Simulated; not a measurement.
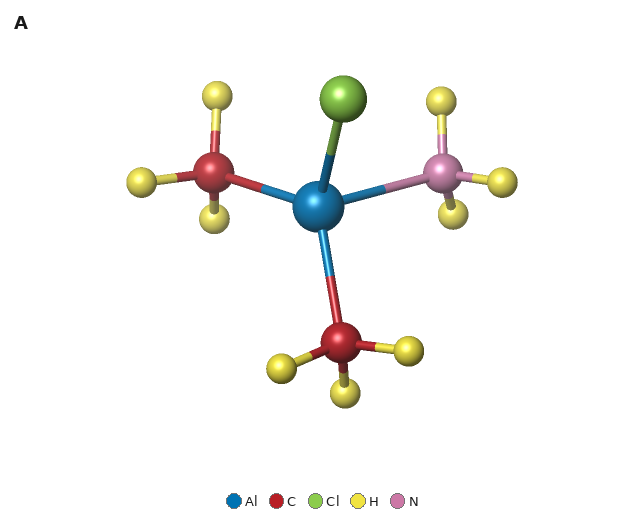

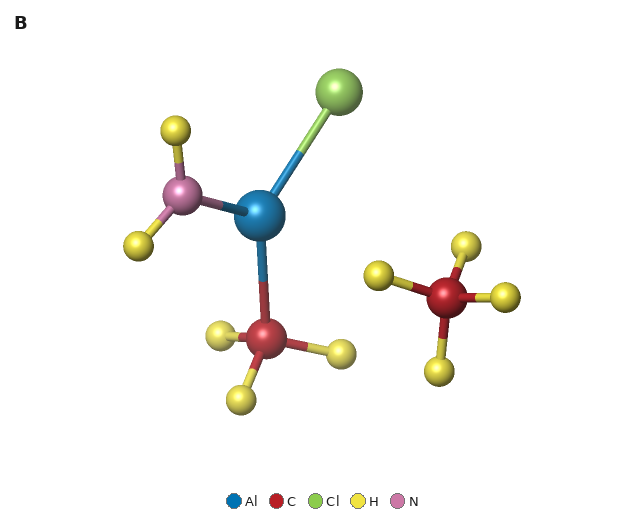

2 stationary structures of one formula. Geometries: PBE0-D4/def2-TZVP. Electronic energies: CCSD(T)/CBS (MP2 limit from def2-TZVPP and def2-QZVPP plus CCSD(T) − MP2), without zero-point energy. Each is one conformer, not always the lowest.

Rank them by energy, lowest first.

A is lowest (a minimum); B lies 0.170 eV above it (a minimum).

Give E(B) − E(A) in eV at these levels too: B2PLYP (frozen core)/def2-TZVPP; B3LYP-D4/6-31G; RHF-CCSD(T) (frozen core)/def2-TZVPP; ωB97M-V/def2-SVP; direct RPA on PBE orbitals (frozen core)/def2-TZVPP; B3LYP-D4/def2-TZVPP; PBE-D4/STO-3G; CCSD(T)/CBS (MP2 limit from def2-TZVPP and def2-QZVPP plus CCSD(T) − MP2).

```tsv
level	E(B) − E(A) (eV)
B2PLYP (frozen core)/def2-TZVPP	+0.098
B3LYP-D4/6-31G	+0.322
RHF-CCSD(T) (frozen core)/def2-TZVPP	+0.178
ωB97M-V/def2-SVP	+0.305
direct RPA on PBE orbitals (frozen core)/def2-TZVPP	+0.157
B3LYP-D4/def2-TZVPP	+0.098
PBE-D4/STO-3G	+0.931
CCSD(T)/CBS (MP2 limit from def2-TZVPP and def2-QZVPP plus CCSD(T) − MP2)	+0.170
```

Time and hardware: 14 of the runs behind this (inputs of 14 atoms) needed 0.25 to 55 s of wall time each (median 2.2 s), on 8 threads of Intel Xeon 6975P-C. Among them: PBE-D4/STO-3G (2 runs), 0.25 to 0.3 s each; CCSD(T)/def2-TZVPP (2 runs), 50 to 55 s each. Each time covers all that its run computed. The hosts were shared, and the program was a development build.
